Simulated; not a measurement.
A series of calculations on CH4Mg and related structures

Part 1: Relaxation

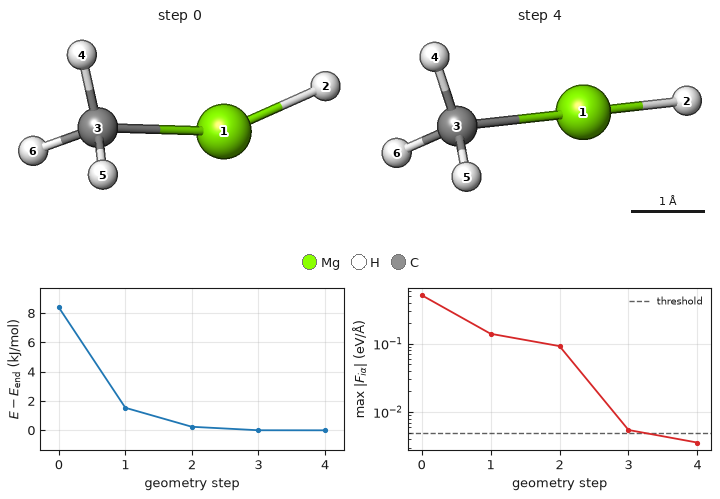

First and last geometry of a relaxation of CH4Mg, with the history of the run. The picture is a ball-and-stick view, seen at a tilt.



Method: RKS PBE0-D4/def2-TZVP. (force threshold 0.005 eV/Å; at most 200 steps)

What do the curves and the structures tell?

Answer. It converged. Over 4 geometry steps the energy falls by 8.39 kJ/mol. Largest force component: 0.52 eV/Å at the start, 0.0036 eV/Å at the end. The atom that moves furthest after the best rigid fit is Mg1 (0.27 Å). Largest moves by element: Mg 0.27 Å, H 0.21 Å, C 0.02 Å. Near-neighbour distances that change, for instance: Mg1–H2 1.735 → 1.710 Å, Mg1–C3 2.104 → 2.083 Å. Bond angles that change, for instance: H2–Mg1–C3 156.9° → 179.9°. The run took 2.4 s on 4 threads of Arm Neoverse V2, on a shared host.

Part 2: Relaxation

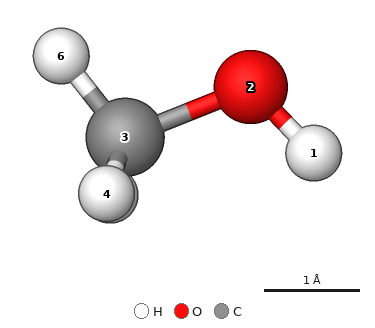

CH4O, before the relaxation. The picture is a ball-and-stick view, seen face on.



All numbers below come from an electronic-structure code, RKS PBE0-D4/def2-TZVP.

Input file:
```yaml
crystal:
  periodic: [false, false, false]
  atoms:
    - {symbol: H, position_ang: [-0.981423, 0.329069, -2.018910]}
    - {symbol: O, position_ang: [-0.544314, 0.319632, -1.163067]}
    - {symbol: C, position_ang: [-0.093391, 1.617636, -0.784816]}
    - {symbol: H, position_ang: [-0.933984, 2.309083, -0.696092]}
    - {symbol: H, position_ang: [0.631531, 2.001306, -1.505837]}
    - {symbol: H, position_ang: [0.386395, 1.504961, 0.185518]}
basis:
  gaussian: {orbitals: def2-TZVP}
hamiltonian: {xc: pbe0, dispersion: d4}
relax: {f_tol: 0.005, max_steps: 200}
```

Launched with:
```bash
dft run in.yaml --threads 4 --pin off --events-out ev --progress --plain --max-ram 9574MiB
```

What does the optimiser find from here?

Answer. The energy falls by 0.44 kcal/mol in 4 geometry steps. The largest force component goes from 0.73 to 0.00043 eV/Å. The largest move after the best rigid fit is that of H1, 0.032 Å. By element the largest moves are H 0.032 Å, C 0.025 Å, O 0.017 Å. Among the contacts that change: O2–C3 1.425 → 1.409 Å, C3–H4 1.092 → 1.097 Å. Bond angles that change, for instance: H1–O2–C3 111.8° → 108.5°. The run took 1.9 s on 4 threads of Arm Neoverse V2, on a shared host.

The structure at the end:

```xyz
6

H    -0.9720    0.3582   -2.0087
O    -0.5407    0.3063   -1.1535
C    -0.1024    1.5964   -0.7946
H    -0.9317    2.3083   -0.6993
H     0.6285    2.0024   -1.5051
H     0.3831    1.5101    0.1780
```

Part 3: Reaction

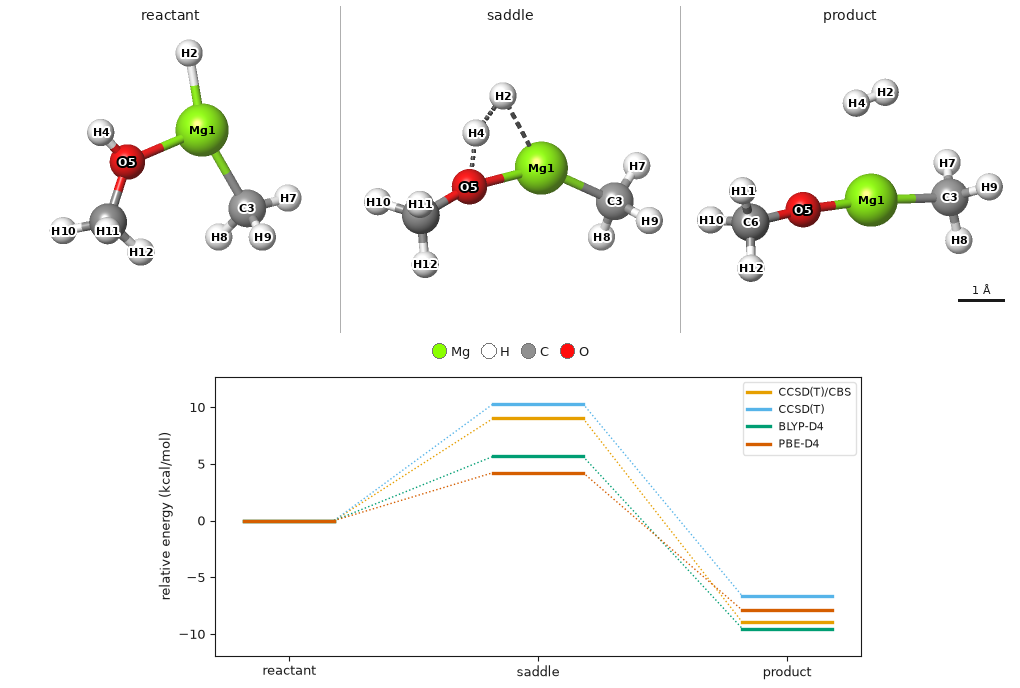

A reaction step of C₂H₈MgO, with its energy diagram. A ball-and-stick model, seen at a tilt. Dashed sticks mark bonds that form or break.

Stationary points at PBE0-D4/def2-TZVP, single-point energies with CCSD(T)/CBS, CCSD(T), BLYP-D4, PBE-D4 (def2-TZVPP where no basis is named). The energies are electronic, without zero-point or thermal terms, and both ends are the minima reached downhill from the saddle, with any fragments still in contact. CCSD(T)/CBS stands for a frozen-core estimate: MP2 correlation extrapolated from def2-TZVPP and def2-QZVPP, CCSD(T) minus MP2 from the smaller set.

What happens, and what does it cost?

Answer. Counted by bonded pieces, the reactant holds C₂H₈MgO and the product holds C₂H₆MgO + H₂. From the reactant over the saddle to the product, a bond forms: H2–H4 (2.91 → 1.07 → 0.75 Å). Bonds break: Mg1–H2 (1.74 → 1.91 → 2.53 Å), H4–O5 (0.96 → 1.20 → 2.64 Å). Bonds that stay but change much: Mg1–O5 (2.09 → 1.93 → 1.77 Å). The saddle has one imaginary mode, 1036i cm⁻¹. With CCSD(T)/CBS the barrier is 9.0 kcal/mol from the reactant and 18.0 kcal/mol from the product, and the product lies 8.9 kcal/mol below the reactant.

```tsv
level	barrier from the reactant (kcal/mol)	barrier from the product (kcal/mol)	the product less the reactant (kcal/mol)
CCSD(T)/CBS	9.0	18.0	−8.9
CCSD(T)	10.3	17.0	−6.6
BLYP-D4	5.7	15.2	−9.5
PBE-D4	4.2	12.1	−7.9
```

Against CCSD(T)/CBS, CCSD(T) comes closest on the barrier from the reactant (+1.3 kcal/mol) and PBE-D4 misses most (−4.8 kcal/mol).
